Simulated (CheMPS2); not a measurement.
# PH2 (SMILES [PH2]) at DMRG/6-31G(d) (spherical functions)

Aim: the energy change on altering one bond length of PH2 at DMRG/6-31G* (spherical functions), from 2 runs. 

Program for the calculation: CheMPS2 1.8.12.

5 further runs of the same task are left out: 3 that didn't finish, 2 set aside as unsound or not needed. Runs told in other sessions of the task aren't counted.

## 1. The structure to begin with

PH2: 3 atoms, total charge 0, spin state doublet. SMILES: `[PH2]`. The shape is that of a PBE0-D4/def2-TZVP optimisation.

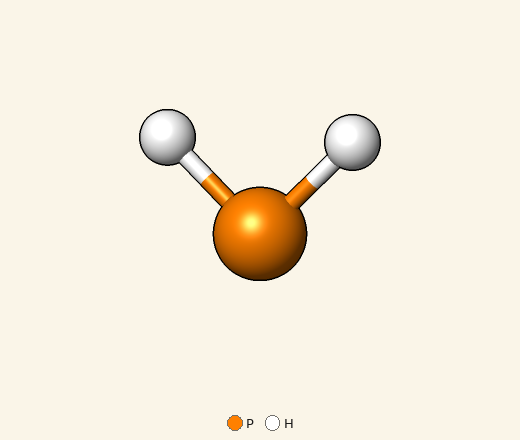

The structure, seen from a chosen angle (phosphorus orange, hydrogen white).

## 2. A single-point energy at DMRG/6-31G(d) (spherical functions)

Input file prepare.py:

```python
import numpy as np
from pyscf import ao2mo, cc, dft, gto, lo, mcscf, mp, scf
from pyscf.tools import fcidump

geom = """
P      0.525730    -0.309370     0.258210
H      0.114640     1.051490     0.176750
H     -0.640370    -0.742120    -0.434970
"""
mol = gto.M(
    atom=geom,
    basis="6-31g*",
    spin=1,
    verbose=3,
)
print("basis functions = %d" % (mol.nao))
mf = scf.ROHF(mol)
mf.conv_tol = 1e-10
mf.max_cycle = 200
mf.kernel()
if not mf.converged:
    mf = mf.newton().run(mf.mo_coeff, mf.mo_occ)
print(f"E(SCF) = {mf.e_tot:.10f}")
ref = scf.UHF(mol).run(mf.make_rdm1(), conv_tol=1e-10)
pt = mp.MP2(ref, frozen=5).run()
mycc = cc.CCSD(ref, frozen=5)
mycc.max_cycle = 150
mycc.kernel()
print("E(MP2) = %.10f" % (pt.e_tot))
if mycc.converged:
    print(f"CCSD total energy = {mycc.e_tot:.10f}")
    print("CCSD(T) total energy = %.10f" % (mycc.e_tot + mycc.ccsd_t()))
ks = dft.UKS(mol, xc="pbe0").set(conv_tol=1e-9, verbose=3).run(mf.make_rdm1())
if ks.converged:
    print(f"E(PBE0) = {ks.e_tot:.8f}")
ks = dft.UKS(mol, xc="m06l").set(conv_tol=1e-9, verbose=3).run(mf.make_rdm1())
if ks.converged:
    print(f"E(M06-L) = {ks.e_tot:.8f}")
ks = dft.UKS(mol, xc="tpssh").set(conv_tol=1e-9, verbose=3).run(mf.make_rdm1())
if ks.converged:
    print("E(TPSSh) = %.8f" % (ks.e_tot))
ks = dft.UKS(mol, xc="revpbe").set(conv_tol=1e-9, verbose=3).run(mf.make_rdm1())
if ks.converged:
    print(f"E(revPBE) = {ks.e_tot:.8f}")
mo = mf.mo_coeff.copy()
for a, b in ((5, 8), (9, 22)):
    if b - a > 1:
        mo[:, a:b] = lo.Boys(mol, mo[:, a:b]).kernel()
mf.mo_coeff = mo
cas = mcscf.CASCI(mf, 17, 7)
h1, ecore = cas.get_h1eff()
fcidump.from_integrals("FCIDUMP", h1, cas.get_h2eff(), 17, 7, nuc=ecore, ms=1)
ci = mcscf.CASCI(mf, 17, (4, 3))
ci.fix_spin_(ss=0.75)
ci.fcisolver.conv_tol = 1e-10
ci.fcisolver.max_cycle = 200
ci.kernel()
print("exact diagonalisation = %.10f" % (ci.e_tot))
```

Input file chemps2.input:

```
FCIDUMP = FCIDUMP
GROUP = 0
MULTIPLICITY = 2
NELECTRONS = 7
IRREP = 0
EXCITATION = 0
SWEEP_STATES = 75, 112, 150, 150
SWEEP_ENERGY_CONV = 1e-04, 1e-04, 1e-04, 1e-06
SWEEP_MAX_SWEEPS = 2, 2, 3, 6
SWEEP_NOISE_PREFAC = 0.05, 0.05, 0.005, 0.0
SWEEP_DVDSON_RTOL = 3e-05, 3e-05, 3e-05, 3e-06
NOCC = 0
NACT = 17
NVIR = 0
MOLCAS_FIEDLER = TRUE
PRINT_CORR = TRUE
TMP_FOLDER = .
```

Launch:

```sh
$ python prepare.py && chemps2 --file=chemps2.input
```

Standard output:

```text
$ python prepare.py
basis functions = 22
converged SCF energy = -341.843765069675
E(SCF) = -341.8437650697
converged SCF energy = -341.847953940516  <S^2> = 0.76270128  2S+1 = 2.0126612
E(UMP2) = -341.933094612206  E_corr = -0.0851406716895474
E(SCS-UMP2) = -341.937540320564  E_corr = -0.0895863800479053
E(UCCSD) = -341.9572041962204  E_corr = -0.1092502557039553
E(MP2) = -341.9330946122
CCSD total energy = -341.9572041962
UCCSD(T) correction = -0.00221932236632777
CCSD(T) total energy = -341.9594235186
converged SCF energy = -342.34690314696  <S^2> = 0.75484317  2S+1 = 2.0048373
E(PBE0) = -342.34690315
converged SCF energy = -342.474966503645  <S^2> = 0.75511312  2S+1 = 2.0051066
E(M06-L) = -342.47496650
converged SCF energy = -342.501009039601  <S^2> = 0.75531461  2S+1 = 2.0053076
E(TPSSh) = -342.50100904
converged SCF energy = -342.415891981364  <S^2> = 0.75396905  2S+1 = 2.0039651
E(revPBE) = -342.41589198
CASCI E = -341.960019101958  E(CI) = -11.6010781953873  S^2 = 0.7500000
exact diagonalisation = -341.9600191020

$ chemps2 --file=chemps2.input

Running chemps2 version 1.8.12 () with the following options:

   FCIDUMP            = FCIDUMP
   GROUP              = c1
   MULTIPLICITY       = 2
   NELECTRONS         = 7
   IRREP              = A
   EXCITATION         = 0
   SWEEP_STATES       = [ 75 ; 112 ; 150 ; 150 ]
   SWEEP_ENERGY_CONV  = [ 0.0001 ; 0.0001 ; 0.0001 ; 1e-06 ]
   SWEEP_MAX_SWEEPS   = [ 2 ; 2 ; 3 ; 6 ]
   SWEEP_NOISE_PREFAC = [ 0.05 ; 0.05 ; 0.005 ; 0 ]
   SWEEP_DVDSON_RTOL  = [ 3e-05 ; 3e-05 ; 3e-05 ; 3e-06 ]
   NOCC               = [ 0 ]
   NACT               = [ 17 ]
   NVIR               = [ 0 ]
   MOLCAS_2RDM        =
   MOLCAS_3RDM        =
   MOLCAS_F4RDM       =
   MOLCAS_FOCK        =
   MOLCAS_FIEDLER     = TRUE
   MOLCAS_MPS         = FALSE
   MOLCAS_STATE_AVG   = FALSE
   PRINT_CORR         = TRUE
   TMP_FOLDER         = .

CheMPS2::Hamiltonian : Reading FCIDUMP file FCIDUMP
CheMPS2::Hamiltonian : Finished reading FCIDUMP file FCIDUMP
   EdmistonRuedenberg::FiedlerGlobal : Cost function at start = 399.972072669055
   EdmistonRuedenberg::FiedlerGlobal : Cost function at end   = 169.083079116191
   EdmistonRuedenberg::FiedlerGlobal : Reordering = [ 10, 15, 1, 8, 4, 13, 14, 9, 6, 2, 3, 12, 11, 7, 0, 5, 16 ].

   CheMPS2: a spin-adapted implementation of DMRG for ab initio quantum chemistry

   Stats: nIt(DAVIDSON) = 15
Energy at sites (15, 16) is -337.106542013707
   Stats: nIt(DAVIDSON) = 41
Energy at sites (14, 15) is -337.871969211213
   Stats: nIt(DAVIDSON) = 43
Energy at sites (13, 14) is -338.597336925152
   Stats: nIt(DAVIDSON) = 41
Energy at sites (12, 13) is -339.591476531661
   Stats: nIt(DAVIDSON) = 41
Energy at sites (11, 12) is -339.953992404429
   Stats: nIt(DAVIDSON) = 42
Energy at sites (10, 11) is -340.536660027906
   Stats: nIt(DAVIDSON) = 12
Energy at sites (9, 10) is -340.703769499073
   Stats: nIt(DAVIDSON) = 10
Energy at sites (8, 9) is -340.713679135523
   Stats: nIt(DAVIDSON) = 7
Energy at sites (7, 8) is -340.721345109748
   Stats: nIt(DAVIDSON) = 8
Energy at sites (6, 7) is -340.743882336691
   Stats: nIt(DAVIDSON) = 16
Energy at sites (5, 6) is -340.878815140083
   Stats: nIt(DAVIDSON) = 14
Energy at sites (4, 5) is -341.54807149017
   Stats: nIt(DAVIDSON) = 16
Energy at sites (3, 4) is -341.670247779293
   Stats: nIt(DAVIDSON) = 3
Energy at sites (2, 3) is -341.670242929067
   Stats: nIt(DAVIDSON) = 1
Energy at sites (1, 2) is -341.670242929067
******************************************************************
***  Information on left sweep 0 of instruction 0:
***     Elapsed wall time        = 9.752565 seconds
***     Minimum energy           = -341.670247779293
***     Maximum discarded weight = 0
******************************************************************
   Stats: nIt(DAVIDSON) = 1
Energy at sites (0, 1) is -341.670242929067
   Stats: nIt(DAVIDSON) = 1
Energy at sites (1, 2) is -341.670242929067
   Stats: nIt(DAVIDSON) = 1
Energy at sites (2, 3) is -341.670242929067
   Stats: nIt(DAVIDSON) = 5
Energy at sites (3, 4) is -341.670247779241
   Stats: nIt(DAVIDSON) = 9
Energy at sites (4, 5) is -341.670369493154
   Stats: nIt(DAVIDSON) = 10
Energy at sites (5, 6) is -341.672633160575
   Stats: nIt(DAVIDSON) = 12
Energy at sites (6, 7) is -341.677985773338
   Stats: nIt(DAVIDSON) = 14
Energy at sites (7, 8) is -341.697829147852
   Stats: nIt(DAVIDSON) = 15
Energy at sites (8, 9) is -341.916009607471
   Stats: nIt(DAVIDSON) = 12
Energy at sites (9, 10) is -341.935199359714
   Stats: nIt(DAVIDSON) = 12
Energy at sites (10, 11) is -341.941474258931
   Stats: nIt(DAVIDSON) = 10
Energy at sites (11, 12) is -341.945393601505
   Stats: nIt(DAVIDSON) = 10
[... 8 lines left out ...]
***     Minimum energy           = -341.95172628025
***     Maximum discarded weight = 1.29757414354041e-05
[... 6 lines left out ...]
***     Minimum energy           = -341.958334727979
***     Maximum discarded weight = 4.90958360037303e-05
[... 5 lines left out ...]
***     Minimum energy           = -341.958807567765
***     Maximum discarded weight = 5.15976261608703e-05
[... 7 lines left out ...]
***     Maximum discarded weight during the last sweep     = 5.15976261608703e-05
[... 5 lines left out ...]
***     Minimum energy           = -341.959204247361
***     Maximum discarded weight = 1.69251476065754e-05
[... 5 lines left out ...]
***     Minimum energy           = -341.959373479249
***     Maximum discarded weight = 2.8527294505468e-05
[... 6 lines left out ...]
***     Minimum energy           = -341.959392462296
***     Maximum discarded weight = 2.93168825984666e-05
[... 5 lines left out ...]
***     Minimum energy           = -341.959433255255
***     Maximum discarded weight = 3.12581616102946e-05
[... 7 lines left out ...]
***     Maximum discarded weight during the last sweep     = 3.12581616102946e-05
[... 5 lines left out ...]
***     Minimum energy           = -341.959573433902
***     Maximum discarded weight = 1.37350478559117e-05
[... 5 lines left out ...]
***     Minimum energy           = -341.959671656054
***     Maximum discarded weight = 1.83941422607236e-05
[... 6 lines left out ...]
***     Minimum energy           = -341.959695931414
***     Maximum discarded weight = 1.94208047483913e-05
[... 5 lines left out ...]
***     Minimum energy           = -341.959709308151
***     Maximum discarded weight = 1.97417422221419e-05
[... 7 lines left out ...]
***     Maximum discarded weight during the last sweep     = 1.97417422221419e-05
[... 5 lines left out ...]
***     Minimum energy           = -341.95971057235
***     Maximum discarded weight = 1.99162692772777e-05
[... 5 lines left out ...]
***     Minimum energy           = -341.95971207519
***     Maximum discarded weight = 1.9757356215993e-05
[... 6 lines left out ...]
***     Minimum energy           = -341.959712211379
***     Maximum discarded weight = 1.97894068021391e-05
[... 5 lines left out ...]
***     Minimum energy           = -341.959714747938
***     Maximum discarded weight = 1.92478214107932e-05
[... 6 lines left out ...]
***     Minimum energy           = -341.959714734932
***     Maximum discarded weight = 1.91569979531077e-05
[... 5 lines left out ...]
***     Minimum energy           = -341.959717343441
***     Maximum discarded weight = 1.92593074489697e-05
[... 6 lines left out ...]
***     Minimum energy           = -341.95971738369
***     Maximum discarded weight = 1.92643960728839e-05
[... 5 lines left out ...]
***     Minimum energy           = -341.959718465961
***     Maximum discarded weight = 1.93177902661408e-05
[... 7 lines left out ...]
***     Maximum discarded weight during the last sweep     = 1.93177902661408e-05
[... 18 lines left out ...]
Spin correlation function = 4 * ( < S_i^z S_j^z > - < S_i^z > * < S_j^z > )
Hamiltonian index order is used!

   Columns 1 to 8

    0.014870   -0.001218   -0.003220   -0.002230   -0.001208   -0.000734   -0.000054    0.000091
   -0.001218    0.014842   -0.003219   -0.002192   -0.001967   -0.000171   -0.000059   -0.000681
   -0.003220   -0.003219    0.023150   -0.003763   -0.000289   -0.001296   -0.000151   -0.001308
[... 13 lines of this table left out ...]
   -0.001080    0.000059   -0.000238   -0.000032   -0.000062   -0.000096   -0.000093   -0.000098

   Columns 9 to 16

   -0.000683   -0.000051    0.000059   -0.001966   -0.001073   -0.000273   -0.000308   -0.000167
    0.000090   -0.000057   -0.001084   -0.001202   -0.001050   -0.000288   -0.000320   -0.000741
   -0.001308   -0.000153   -0.000237   -0.000291    0.000614   -0.000251   -0.000397   -0.001288
[... 13 lines of this table left out ...]
   -0.000056   -0.000091   -0.000016   -0.000225   -0.000052   -0.000066   -0.000070   -0.000060

   Columns 17 to 17

   -0.001080
    0.000059
   -0.000238
   -0.000032
   -0.000062
   -0.000096
   -0.000093
   -0.000098
   -0.000056
   -0.000091
   -0.000016
   -0.000225
   -0.000052
   -0.000066
   -0.000070
   -0.000060
    0.002201

--------------------------------------------------------
Spin-flip correlation function = < S_i^+ S_j^- > + < S_i^- S_j^+ >
Hamiltonian index order is used!

   Columns 1 to 8

    0.014870   -0.001218   -0.003220   -0.002230   -0.001208   -0.000734   -0.000054    0.000091
   -0.001218    0.014842   -0.003219   -0.002192   -0.001967   -0.000171   -0.000059   -0.000681
   -0.003220   -0.003219    0.023150   -0.003763   -0.000289   -0.001296   -0.000151   -0.001308
[... 13 lines of this table left out ...]
   -0.001080    0.000059   -0.000238   -0.000032   -0.000062   -0.000096   -0.000093   -0.000098

   Columns 9 to 16

   -0.000683   -0.000051    0.000059   -0.001966   -0.001073   -0.000273   -0.000308   -0.000167
    0.000090   -0.000057   -0.001084   -0.001202   -0.001050   -0.000288   -0.000320   -0.000741
   -0.001308   -0.000153   -0.000237   -0.000291    0.000614   -0.000251   -0.000397   -0.001288
[... 13 lines of this table left out ...]
   -0.000056   -0.000091   -0.000016   -0.000225   -0.000052   -0.000066   -0.000070   -0.000060

   Columns 17 to 17

   -0.001080
    0.000059
   -0.000238
   -0.000032
   -0.000062
   -0.000096
   -0.000093
   -0.000098
   -0.000056
   -0.000091
   -0.000016
   -0.000225
   -0.000052
   -0.000066
   -0.000070
   -0.000060
    0.002201

--------------------------------------------------------
Density correlation function = < n_i n_j > - < n_i > * < n_j >
Hamiltonian index order is used!

   Columns 1 to 8

    0.061767    0.003380    0.005973    0.001648   -0.005094   -0.035471   -0.001624   -0.001377
    0.003380    0.061805    0.005988    0.001670   -0.008058   -0.001950   -0.001641   -0.001730
    0.005973    0.005988    0.080487    0.000381   -0.015952   -0.006625   -0.002689   -0.005649
[... 13 lines of this table left out ...]
   -0.006385   -0.000558   -0.001112   -0.000469    0.000120    0.000107    0.000272    0.000254

   Columns 9 to 16

   -0.001734   -0.001610   -0.000561   -0.008056   -0.003793   -0.002541   -0.002577   -0.001945
   -0.001386   -0.001634   -0.006408   -0.005095   -0.003779   -0.002551   -0.002586   -0.035468
   -0.005665   -0.002696   -0.001119   -0.015943   -0.007977   -0.010299   -0.010467   -0.006637
[... 13 lines of this table left out ...]
    0.000113    0.000269    0.000112    0.000235    0.000077    0.000090    0.000101    0.000225

   Columns 17 to 17

   -0.006385
   -0.000558
   -0.001112
   -0.000469
    0.000120
    0.000107
    0.000272
    0.000254
    0.000113
    0.000269
    0.000112
    0.000235
    0.000077
    0.000090
    0.000101
    0.000225
    0.006548

--------------------------------------------------------
Singlet diradical correlation function = < d_i,up d_j,down > + < d_i,down d_j,up > - < d_i,up > * < d_j,down > - < d_i,down > * < d_j,up >
Hamiltonian index order is used!

   Columns 1 to 8

   -0.000111    0.002259    0.004575   -0.000735    0.001779    0.002537    0.000548    0.000456
    0.002259   -0.000110    0.004573   -0.000757    0.002797    0.000783    0.000551    0.000734
    0.004575    0.004573   -0.000268   -0.001440    0.002373    0.001963    0.000751    0.001638
[... 13 lines of this table left out ...]
    0.001154    0.000214    0.000399   -0.000209    0.000094    0.000136    0.000180    0.000173

   Columns 9 to 16

    0.000737    0.000543    0.000214    0.002798    0.001604    0.000904    0.000918    0.000782
    0.000457    0.000548    0.001158    0.001772    0.001590    0.000912    0.000926    0.002533
    0.001641    0.000746    0.000399    0.002373    0.001409    0.001949    0.001998    0.001958
[... 13 lines of this table left out ...]
    0.000085    0.000178    0.000062    0.000236    0.000067    0.000080    0.000087    0.000141

   Columns 17 to 17

    0.001154
    0.000214
    0.000399
   -0.000209
    0.000094
    0.000136
    0.000180
    0.000173
    0.000085
    0.000178
    0.000062
    0.000236
    0.000067
    0.000080
    0.000087
    0.000141
   -0.000002

--------------------------------------------------------
Two-orbital mutual information = 0.5 * ( s1(i) + s1(j) - s2(i,j) ) * ( 1 - delta(i,j) )
Hamiltonian index order is used!

   Columns 1 to 8

    0           0.004108    0.009565    0.004715    0.004999    0.046868    0.001555    0.001345
    0.004108    0           0.009384    0.004722    0.009438    0.001474    0.001570    0.001683
    0.009565    0.009384    0           0.012456    0.017255    0.005566    0.002479    0.007637
[... 13 lines of this table left out ...]
    0.009821    0.000525    0.000807    0.000508    0.000277    0.002337    0.000463    0.000539

   Columns 9 to 16

    0.001683    0.001542    0.000526    0.009435    0.004186    0.002127    0.002163    0.001473
    0.001348    0.001560    0.009849    0.004997    0.004138    0.002144    0.002184    0.046847
    0.007663    0.002482    0.000810    0.017239    0.008753    0.012374    0.012716    0.005565
[... 13 lines of this table left out ...]
    0.000486    0.000464    0.000130    0.000734    0.000200    0.000194    0.000219    0.000256

   Columns 17 to 17

    0.009821
    0.000525
    0.000807
    0.000508
    0.000277
    0.002337
    0.000463
    0.000539
    0.000486
    0.000464
    0.000130
    0.000734
    0.000200
    0.000194
    0.000219
    0.000256
    0

--------------------------------------------------------
```

Run time: 4.6 min. Hardware: 1 thread of Arm Neoverse V2, shared host; peak memory 0.47 GiB.

(Part 1 of 2 ends here.)
